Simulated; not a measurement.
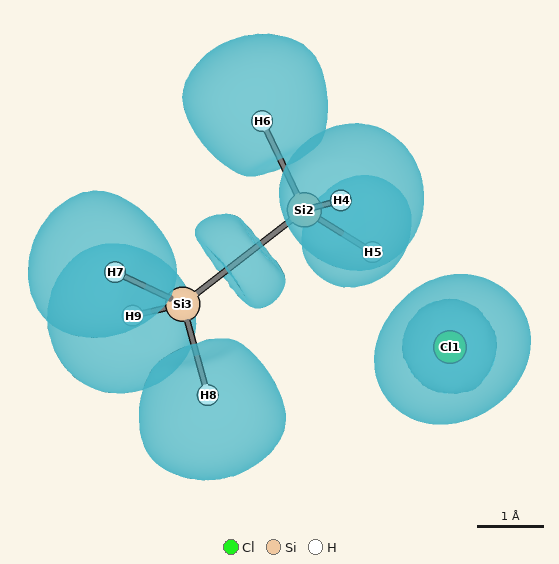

ClH₆Si₂ (charge −1). Isosurface of the electron localisation function at 0.8 (cyan), seen at a tilt. Core shells and regions of very low density are left out.

At this geometry the atoms fall into two loosely joined parts.

The calculation used an electronic-structure code, RKS PBE0/def2-SVP.

```tsv
atom	x (Å)	y (Å)	z (Å)
Cl	0.0374	-0.0070	-3.4884
Si	-0.7640	0.7526	-0.1941
Si	0.6660	-0.7117	0.9543
H	-0.1845	2.1195	0.0730
H	-0.7800	0.3829	-1.7231
H	-2.0284	0.7264	0.6416
H	0.8107	-0.4065	2.4258
H	2.0640	-0.7225	0.4096
H	0.1790	-2.1337	0.9014
```

What do the ELF domains correspond to?

At this value the surface marks out one region between bonded Si–Si atoms (shared pairs), five regions around hydrogen nuclei, one region wrapped around Cl (its valence shell) and one joined region spread over several atoms (H, Si), in which their bonds and any lone pairs are merged.

Values along some short contacts:
Cl1···H5 (1.98 Å): the ELF climbs to about 1 towards the hydrogen, whose own shell it is. Si–Si (2.35 Å): the ELF peaks at about 1 between the atoms; localised, covalent bonding.

Cost: the PBE0/def2-SVP relaxation behind this (9 atoms in its input) took 13 s of wall time on 2 threads of Arm Neoverse N1, with a peak memory of 0.14 GiB. Command: `dft run input.yaml --threads 2 --pin off --max-ram 3072MiB --backend cpu --events-out ev --progress --plain --runs-dir out`. The host was shared with other jobs. The program was a development build.
